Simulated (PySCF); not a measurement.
## Electronic structure of C3H13BN2Si (SMILES CCBN(C)[SiH2]N) in real space

```yaml
atoms:
  - { symbol: C, position_ang: [2.2057, 0.5638, 0.1920] }
  - { symbol: C, position_ang: [1.9506, -0.5582, -0.8144] }
  - { symbol: B, position_ang: [0.4432, -1.0073, -0.9894] }
  - { symbol: N, position_ang: [-0.5976, -0.4904, -0.1259] }
  - { symbol: C, position_ang: [-0.8789, -1.2759, 1.0604] }
  - { symbol: Si, position_ang: [-1.6937, 0.7207, -0.6481] }
  - { symbol: N, position_ang: [-2.1652, 1.5547, 0.7898] }
  - { symbol: H, position_ang: [3.2598, 0.8374, 0.2180] }
  - { symbol: H, position_ang: [1.9073, 0.2571, 1.1915] }
  - { symbol: H, position_ang: [1.6257, 1.4438, -0.0764] }
  - { symbol: H, position_ang: [2.5442, -1.4351, -0.5335] }
  - { symbol: H, position_ang: [2.3438, -0.2570, -1.7906] }
  - { symbol: H, position_ang: [0.1755, -1.7825, -1.8393] }
  - { symbol: H, position_ang: [-1.2889, -2.2594, 0.8004] }
  - { symbol: H, position_ang: [-1.6007, -0.7532, 1.6829] }
  - { symbol: H, position_ang: [0.0371, -1.4372, 1.6360] }
  - { symbol: H, position_ang: [-2.9709, 0.2405, -1.2008] }
  - { symbol: H, position_ang: [-0.9622, 1.4966, -1.6619] }
  - { symbol: H, position_ang: [-2.8956, 2.2421, 0.7102] }
  - { symbol: H, position_ang: [-1.4393, 1.8993, 1.3991] }
```

Geometry: GFN2-xTB.

Theory: CAM-B3LYP/pcSseg-1, SCF density, in a methanol solvent model, non-relativistic in PySCF 2.14.0.

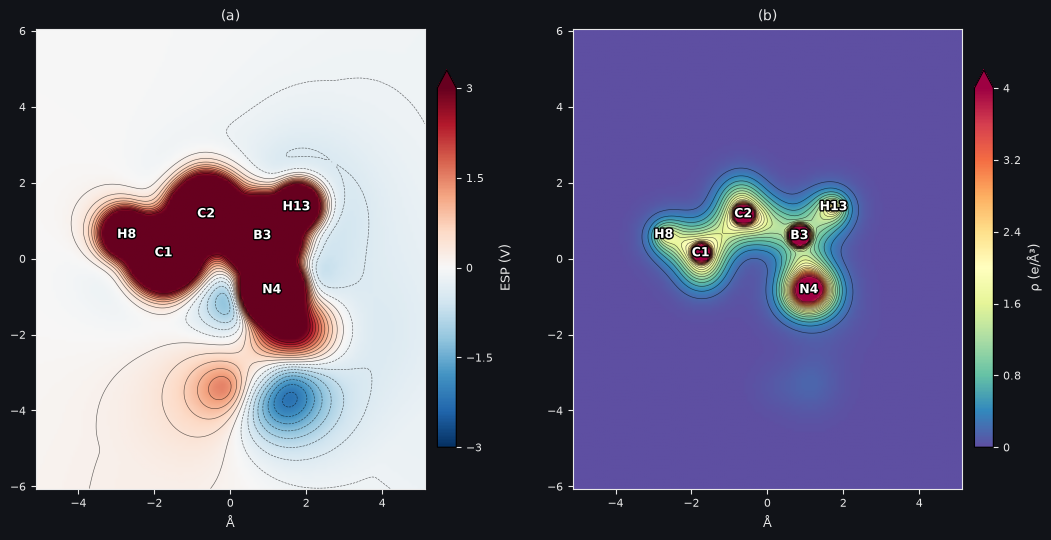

Figure 1. (a) electrostatic potential; (b) total electron density on the plane of atoms N4, B3 and H13.

**Read the bonding off the picture.**

The section cuts through C, B, N and H sites. B–N (1.45 Å): ρ is about 1.8 e/Å³ halfway. C–C (1.53 Å): the density is about 1.6 e/Å³ at the midpoint. C–B (1.58 Å): ρ at the midpoint is about 1.4 e/Å³. C–H (1.09 Å): ρ at the midpoint is about 2 e/Å³. In this plane, outside the dense part of the molecule, the potential is most negative (−2.2 V) near N7, which lies off the plane.

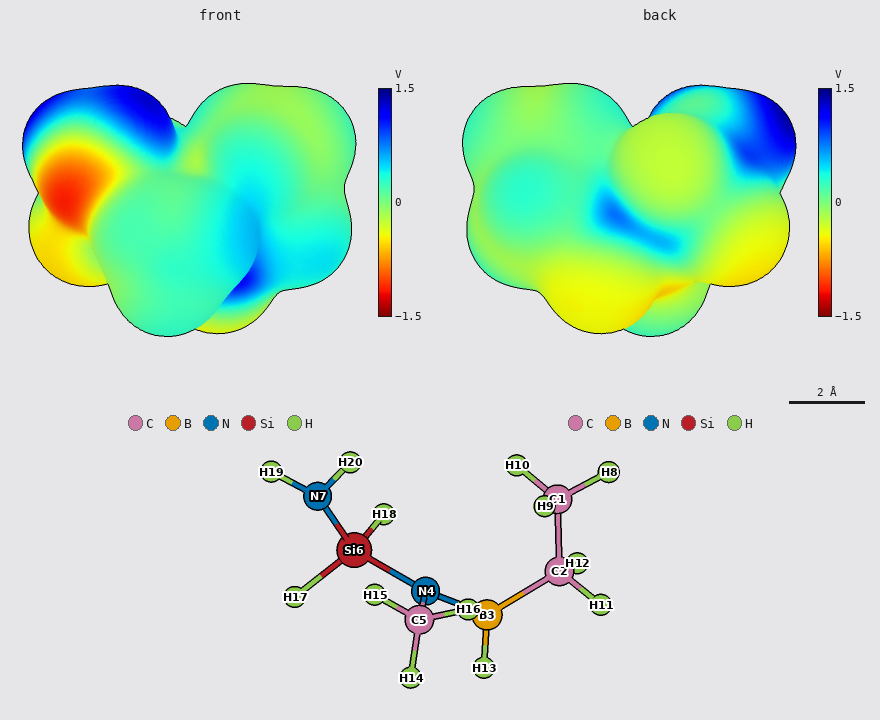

Figure 2. The electrostatic potential painted on the density surface at 0.001 e/bohr³, seen from the front and from behind; the colour scale runs from red (negative) to blue (positive). The bare structure is drawn below in the same view.

**Where is the surface potential most negative and most positive?**

The most negative region (about −1.1 V) lies over N7, the most positive (about +1.3 V) over H19 and H20. N7 is a likely acceptor of a hydrogen bond.

**What dipole moment does the calculation give?**

Its dipole moment is 1.59 D.

Time and hardware: the CAM-B3LYP/pcSseg-1 NMR shielding run behind this (20 atoms in its input) took 24 s of wall time on one thread of AMD EPYC 9R45, with a peak memory of 1.1 GiB. The host was shared, so the time is rough.
